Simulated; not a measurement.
Run report: MgCdS₂, Wannier-function calculation

MgCdS₂ (P3m1, 4 atoms in the cell), computed with DFT, PBE, plane waves, PAW, no spin polarisation.

The structure was built on a prototype by a generator; it need not be a known phase. The geometry comes from this level: r2SCAN. It belongs to a series of runs on one base structure; here: no frozen window.

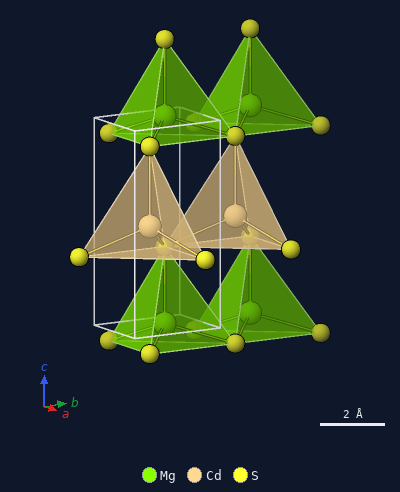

Fig. 1: The structure as given in the input (polyhedral view of the cell of the calculation, repeated 1 × 2 × 1, seen slightly off an axis; polyhedra are completed across the faces of the cell). An atom can appear more than once, as a periodic image.

Input
```yaml
crystal:
  lattice:
    - [4.0933571951, 0.0, 0.0]
    - [-2.0466785975, 3.5449513177, 0.0]
    - [0.0, 0.0, 6.6261137096]
  atoms:
    - { symbol: Mg, position: [0.3333333333, 0.6666666667, -0.0043161599] }
    - { symbol: Cd, position: [0.6666666667, 0.3333333333, 0.5018966711] }
    - { symbol: S, position: [0.3333333333, 0.6666666667, 0.3660651246] }
    - { symbol: S, position: [0.6666666667, 0.3333333333, 0.8863543641] }
kpoints:
  mp_grid: { grid: [6, 6, 4] }
  band_path:
    path:
      - [[0.0, 0.0, 0.0], [0.5, 1.488684411382e-18, -7.72735878597e-34], [0.3333333333333, 0.3333333333333, -3.239140663064e-33], [0.0, 0.0, 0.0], [7.717107859132e-51, -1.143419978082e-49, 0.5], [0.5, 1.488684411382e-18, 0.5], [0.3333333333333, 0.3333333333333, 0.5], [7.717107859132e-51, -1.143419978082e-49, 0.5]]
      - [[0.5, 1.488684411382e-18, 0.5], [0.5, 1.488684411382e-18, -7.72735878597e-34]]
      - [[0.3333333333333, 0.3333333333333, 0.5], [0.3333333333333, 0.3333333333333, -3.239140663064e-33]]
    npoints: 10
hamiltonian:
  xc: pbe
scf:
  occupations: { method: fixed }
  n_extra_bands: 11
output:
  forces: false
  stress: false
  eigenvalues: true
  wannier:
    kmesh: [6, 6, 4]
    projections: [{ species: Cd, l: d, shell: 4 }, { species: S, l: p, shell: 3 }]
    minimise: true
    write_hr: true
    conv_tol: 1.0e-08
    max_iter: 1000
    disentanglement: { window: [-12.11, 12.28] }
```

File wannier.win
```
! dft wannier90 interface
! projections by site (counted from 0) and shell: 1 4D, 2 3P, 3 3P
! states of the run's bands (counted from 1): 1-26
num_bands = 26
num_wann  = 11
num_iter  = 2000
conv_tol = 1e-8
conv_window = 5
dis_win_min = -12.11
dis_win_max = 12.28
dis_num_iter = 10000
guiding_centres = true
write_hr = true

begin unit_cell_cart
Ang
        4.093357195088213  -2.8867573060725443e-11                      0.0
       -2.046678597519107        3.544951317724641                      0.0
                      0.0                      0.0             6.6261137096
end unit_cell_cart

begin atoms_frac
Mg       0.33333333333333326       0.6666666666666666            -0.0043161599
Cd        0.6666666666666666       0.3333333333333333             0.5018966711
S        0.33333333333333326       0.6666666666666666             0.3660651246
S         0.6666666666666666       0.3333333333333333             0.8863543641
end atoms_frac

mp_grid = 6 6 4
```

Run on 4 threads of Arm Neoverse V1, 24 GiB of memory available, shared host.

Launched with:
```bash
dft run input.yaml --threads 4 --pin off --max-ram 3686MiB --backend cpu --events-out ev --progress --plain --runs-dir out
```

Log
```
scf.n_extra_bands = 11 over 21 filled bands (N_el = 42.0): the run solves 32 bands
Engine: dft, aarch64-unknown-linux-gnu
Pseudopotentials: kind: paw
Pseudopotential: Mg, paw, valence charge 10, recommended cutoff 420 eV (normal), Mg.paw
Pseudopotential: Cd, paw, valence charge 20, recommended cutoff 420 eV (normal), Cd.paw
Pseudopotential: S, paw, valence charge 6, recommended cutoff 420 eV (normal), S.paw
Functional definition: PBE
  parameter kappa = 0.804
  parameter beta = 0.06672455060314922
  exchange = pbe_x(kappa = kappa, mu = beta*pi^2/3)
  correlation = pbe_c(beta = beta)
Crystal: 4 atoms, lattice volume = 96.150 Å³
Basis set: ecut = 420 eV, 1835 PW (Γ)
Bands: 32, of which v1, the nominal top of the filled ones, is band 21 counted from 1 (20 counted from 0)
Symmetry: 6 space group operations
Space group: P3m1 (ITA 156), of the structure as read, at distance tolerance 4.6e-5 Å
k-points: 24 of 144 (time reversal used)
Non-local potential: Mg, projectors of the file, l = 0: 3, l = 1: 2, l = 2: 1
Non-local potential: Cd, projectors of the file, l = 0: 3, l = 1: 2, l = 2: 2, l = 3: 1
Non-local potential: S, projectors of the file, l = 0: 2, l = 1: 2, l = 2: 2
PAW form: soft (Blöchl's): semilocal exchange-correlation on the pseudo side does not see the compensation charge
PAW one-centre angular grid: Mg, 110 points (default); XC on 64 Gauss nodes
PAW one-centre angular grid: Cd, 590 points (default); XC on 64 Gauss nodes
PAW one-centre angular grid: S, 110 points (default); XC on 64 Gauss nodes
Initial density: superposition of atomic densities (neutral atoms: chi_scale 0, normalization atom), corrected by the library's trained network
Initial wavefunctions: pseudopotential atomic-orbital guess
Functional: x = pbe(κ = 0.804, μ = 0.2195149727645171), c = pbe(β = 0.06672455060314922)
SCF iter   1: F=—  HF=-11986.536107 eV  |F-HF|=—  |Δ(HF+E_count)|=         —  Δρ=7.48e-4  dr2=1.85e-3  ethr=1.77e-3  ⟨swp⟩=5.0  Hψ=2725  notcnv=0  defer=211
preconditioner: auto → Resta (q_TF=auto, 2.377 Å⁻¹)  ε∞=3.2  [insulator: Δε(μ)=1.958 eV  Ē_g=13.131 eV  n_scr=22 (ndim 8)  ℏωp=19.3 eV  f_vac=0.084  ε∞_Penn≈3.2]
SCF iter   2: F=—  HF=-11986.536660 eV  |F-HF|=—  |Δ(HF+E_count)|=   5.53e-4  Δρ=3.86e-4  dr2=4.16e-4  ethr=4.41e-6  ⟨swp⟩=2.0  Hψ=1320  notcnv=0  defer=216
SCF iter   3: F=—  HF=-11986.536610 eV  |F-HF|=—  |Δ(HF+E_count)|=   5.01e-5  Δρ=1.80e-4  dr2=6.23e-5  ethr=9.92e-7  ⟨swp⟩=2.5  Hψ=977  notcnv=0  defer=216
SCF iter   4: F=—  HF=-11986.536600 eV  |F-HF|=—  |Δ(HF+E_count)|=   9.76e-6  Δρ=6.56e-5  dr2=8.40e-6  ethr=1.48e-7  ⟨swp⟩=2.1  Hψ=991  notcnv=0  defer=154
SCF iter   5: F=—  HF=-11986.536602 eV  |F-HF|=—  |Δ(HF+E_count)|=   2.50e-6  Δρ=2.46e-5  dr2=7.84e-7  ethr=2.00e-8  ⟨swp⟩=2.1  Hψ=962  notcnv=0  defer=192
SCF iter   6: F=—  HF=-11986.536603 eV  |F-HF|=—  |Δ(HF+E_count)|=   6.21e-7  Δρ=9.05e-6  dr2=1.03e-7  ethr=1.87e-9  ⟨swp⟩=2.0  Hψ=963  notcnv=0  defer=195
SCF iter   7: F=-11986.536603 eV  HF=-11986.536603 eV  |F-HF|=1.16e-8  |Δ(HF+E_count)|=   1.24e-7  Δρ=2.05e-6  dr2=6.08e-9  ethr=2.38e-10  ⟨swp⟩=9.0  Hψ=3457  notcnv=0
SCF 1 converged in 7 iterations: F = -11986.536603 eV  dr2 = 6.08e-9
  greatest PAW one-centre occupation: 1.000 electrons in one spin orbital (limit 2), on the Cd atom at site 1 (counted from 0), in its partial waves of l = 0
NSCF: frozen V_eff on 93 k-points
NSCF: frozen V_eff on 26 k-points
the Wannier pass solved 26 of the 144 points of its mesh, and has the states at the others by symmetry: states obtained by the crystal's operations at points that were solved too leave a residual of 3.28e-13 eV (read by the count's bands and the next), within 5.56e-6 eV
SCF converged after 7 iterations
Free energy (F): -11986.536603 eV
Harris-Foulkes:  -11986.536603 eV  (|F-HF|=1.16e-8)
Internal energy: -11986.536603 eV  (E = F + TS)
E sigma→0 (E₀):  -11986.536603 eV
Fermi energy:    5.158907 eV
--- Per-component energies (eV) ---
  E_band       = -893.479593
  E_kinetic    = 795.614631
  E_local      = -6183.347555  (includes V_loc(G=0)·N_el)
  E_nonlocal   = 185.733090
  E_hartree    = 2660.973498
  E_xc         = -400.838686
  E_vxc        = -435.011376  (∫ρ·V_xc dr)
  E_paw        = -5576.640773  (= ΣΔE_a)
  E_vpaw       = -578.414705  (= ΣTr[D̂ρ^β])
  E_aug_tail   = 0.000013  (compensation charges beyond the density's cutoff)
  E_ewald      = -3468.030822
  E_smearing   = -0.000000  (= −TS)
  E_closure    = 0.000000  (closes the sum)
  Σ components = -11986.536603   (vs F -11986.536603, Δ=0.00e0)
--- Band table (eV; the first three rows and the last of 24) ---
  k-point 0: bands = ["-95.8929", "-69.3143", "-56.9670", "-56.9670", "-56.9628", "-36.0743", "-36.0666", "-36.0666", "-6.8191", "-6.2407", "-2.2270", "-2.2270", "-1.8755", "-1.8372", "-1.8372", "1.2450", "4.1658", "4.1658", "4.9505", "5.1589", "5.1589", "7.1431", "8.9521", "12.0212", "12.0212", "12.2778", "12.9579", "12.9579", "13.5431", "14.5849", "14.5849", "15.9805"]
  k-point 1: bands = ["-95.8929", "-69.3143", "-56.9670", "-56.9670", "-56.9629", "-36.0743", "-36.0666", "-36.0666", "-6.7492", "-6.3172", "-2.2272", "-2.2272", "-1.9684", "-1.8380", "-1.8380", "1.6632", "4.1949", "4.2101", "4.2101", "5.1082", "5.1082", "7.8495", "9.0866", "11.8237", "12.0127", "12.0127", "12.7120", "12.7120", "12.9356", "15.0239", "15.0239", "16.1249"]
  k-point 2: bands = ["-95.8929", "-69.3143", "-56.9670", "-56.9670", "-56.9628", "-36.0743", "-36.0666", "-36.0666", "-6.6343", "-6.4389", "-2.2274", "-2.2274", "-2.0509", "-1.8387", "-1.8387", "2.3395", "3.3208", "4.2600", "4.2600", "5.0519", "5.0519", "8.4628", "9.2712", "11.3765", "12.0742", "12.0742", "12.3410", "12.4222", "12.4222", "15.7852", "15.7852", "16.6621"]
  k-point 23: bands = ["-95.8928", "-69.3142", "-56.9674", "-56.9674", "-56.9628", "-36.0742", "-36.0678", "-36.0675", "-6.2802", "-6.0112", "-2.0965", "-1.9083", "-1.9057", "-1.8554", "-1.3995", "1.2965", "2.0549", "2.7366", "3.0154", "4.0843", "4.3079", "9.5509", "10.4693", "10.9097", "11.5673", "12.2000", "12.6884", "13.6353", "14.9044", "15.0442", "15.4193", "17.2171"]
Wannier search: line search 1 of at most 1000: gauge-dependent spread (as the search counts it) 3.2031081 Å², largest recent change 5.4e0 Å² and fall left 1.0e-1 Å² against conv_tol 1.0e-8 Å², 0 stops escaped
```

File wannier.spreads.toml
```
omega_i_ang2 = 9.043558703415549
omega_d_ang2 = 0.000540170708697884
omega_od_ang2 = 0.8008041944751633
omega_total_ang2 = 9.84490306859941
least_projectability = 0.007258982999555575
b_vectors_match_mmn = true
n_iter = 42
converged = true
rejected_fitted_steps = 1
dis_converged = true
dis_n_iter = 1801
dis_n_moved = 0

[[wannier]]
r = [2.047133524150616, 1.1821513550319958, 3.310805264995291]
spread = 0.5707350330895515

[[wannier]]
r = [2.051353365321143, 1.168278526849645, 3.3226018395197654]
spread = 0.5749809742244238

[[wannier]]
r = [2.042231155356985, 1.1952977520848673, 3.32271838825788]
spread = 0.5751012343321129

[[wannier]]
r = [2.047133377561518, 1.1791475709939212, 3.33904643920302]
spread = 0.5771245131031861

[[wannier]]
r = [2.045550661439811, 1.183389449183532, 3.3391780885039215]
spread = 0.577237664940391

[[wannier]]
r = [2.580768048870388, 1.4900071073881949, 5.945249549411142]
spread = 1.1307820886839295

[[wannier]]
r = [1.512589157192801, 1.4900070809613997, 5.945249554164849]
spread = 1.1307823347761925

[[wannier]]
r = [2.046678577938932, 0.5649371104132384, 5.945249555879045]
spread = 1.1307824787867133

[[wannier]]
r = [-0.5172343360181538, 2.0646673485101483, 2.4810082919177305]
spread = 1.1924447615530145

[[wannier]]
r = [0.5172333024088628, 2.0646547089966476, 2.4809988032878163]
spread = 1.1924594751107467

[[wannier]]
r = [-0.000011525706759940229, 2.9605641136073855, 2.4809935562543806]
spread = 1.1924725099984315

[[curvature_check]]
after_line_search = 16
omega_tilde_before_ang2 = 1.5141620418295814
krylov_steps = 43
lowest_ritz_value_ang2 = -1.616162391518623
residual_ang2 = 1.2004116981933703e-15
settled = true
first_negative_step = 3
curvature_along_ang2 = -1.4763162643280507
angle_rad = 0.6579228144121018
omega_tilde_after_ang2 = 1.2324869745925662
outcome = "escaped"

[[curvature_check]]
after_line_search = 32
omega_tilde_before_ang2 = 0.8013444280730064
krylov_steps = 31
lowest_ritz_value_ang2 = -1.5384250685102866e-6
residual_ang2 = 1.3908323129533415e-14
settled = true
first_negative_step = 14
curvature_along_ang2 = -1.5384250685102866e-6
angle_rad = 0.0918801730981905
omega_tilde_after_ang2 = 0.8013444137937386
outcome = "escaped"

[[curvature_check]]
after_line_search = 37
omega_tilde_before_ang2 = 0.801344405816326
krylov_steps = 31
lowest_ritz_value_ang2 = -7.565396775347831e-7
residual_ang2 = 1.010885600732549e-14
settled = true
first_negative_step = 14
curvature_along_ang2 = -7.565396775347831e-7
angle_rad = 0.08359835667894384
omega_tilde_after_ang2 = 0.8013443716979802
outcome = "escaped"

[[curvature_check]]
after_line_search = 42
omega_tilde_before_ang2 = 0.8013443651838611
krylov_steps = 31
lowest_ritz_value_ang2 = 6.681572635268307e-7
residual_ang2 = 7.295074102119622e-15
settled = true
outcome = "no-negative-curvature"
```

Key numbers

| quantity | value |
| --- | --- |
| outcome | converged |
| space group (tolerance 0.01 Å) | P3m1 (156) |
| electrons treated | 42 |
| free energy | −11986.5366 eV |
| total spread of the Wannier functions | 9.845 Å² |
| Fermi energy | 5.159 eV |
| gap on the k-point mesh | 1.98 eV |
| wall time | 12 s (CPU time 43 s) |
| peak memory | 0.44 GiB |

Settings chosen away from the usual ones: no frozen window.
